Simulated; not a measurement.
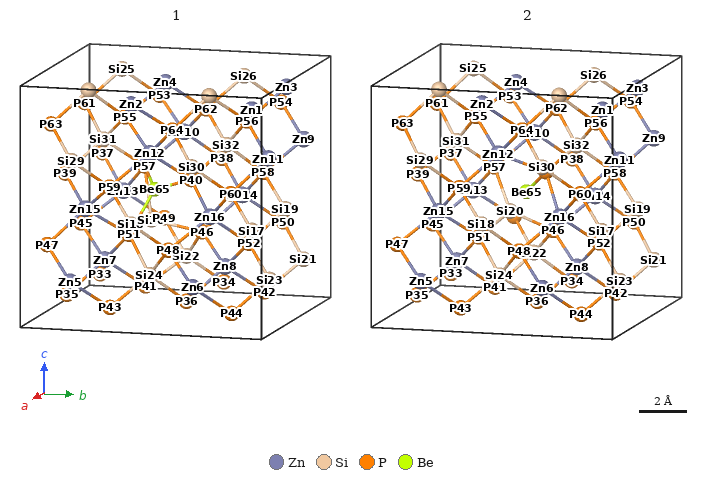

Two geometries of a defect cell of composition Zn$_{16}$Si$_{16}$P$_{32}$Be (cell charge +2), drawn at one scale. One is the start of a relaxation, the other its converged end. A ball-and-stick model of the cell of the calculation (origin shifted), seen slightly off an axis.

These are results of DFT, PBEsol, PAW, plane waves, not measurements. (plane-wave cutoff 420 eV; k-point mesh 1 × 1 × 1; mesh shifted by (0.25, 0.25, 0.25); no spin polarisation; atoms relaxed in a fixed cell; force threshold 0.03 eV/Å; at most 80 steps)

Which of the two is the end point?

Structure 1 is the relaxed one. The energy falls by 2.855 eV per cell of the calculation in 8 geometry steps. Largest force component: 3.1 eV/Å at the start, 0.024 eV/Å at the end. The atom that moves furthest is the Be atom (0.90 Å roughly along −b). Largest moves by element: Be 0.90 Å, Si 0.70 Å, P 0.62 Å, Zn 0.15 Å. The cell doesn't change. Among the contacts that change: Be–P 2.807 → 2.189 Å, Be–P 2.800 → 2.207 Å, Be–Si 1.863 → 2.296 Å, P–Si 2.117 → 2.310 Å. New bonds form: Be–P (2.80 → 2.21 Å), Be–P (2.81 → 2.19 Å). Bond angles that change, for instance: Si–P–Be 91.9° → 120.2°, Zn–P–Be 92.3° → 119.8°, Zn–P–Si 88.7° → 66.1°. Cost: 12 s on 1 × NVIDIA GB300 Max-Q with 8 threads of Arm Neoverse-V2, peak memory 2 GiB.

Limits of the set-up: the cell is charged, on a uniform background, and energies carry no finite-size correction.
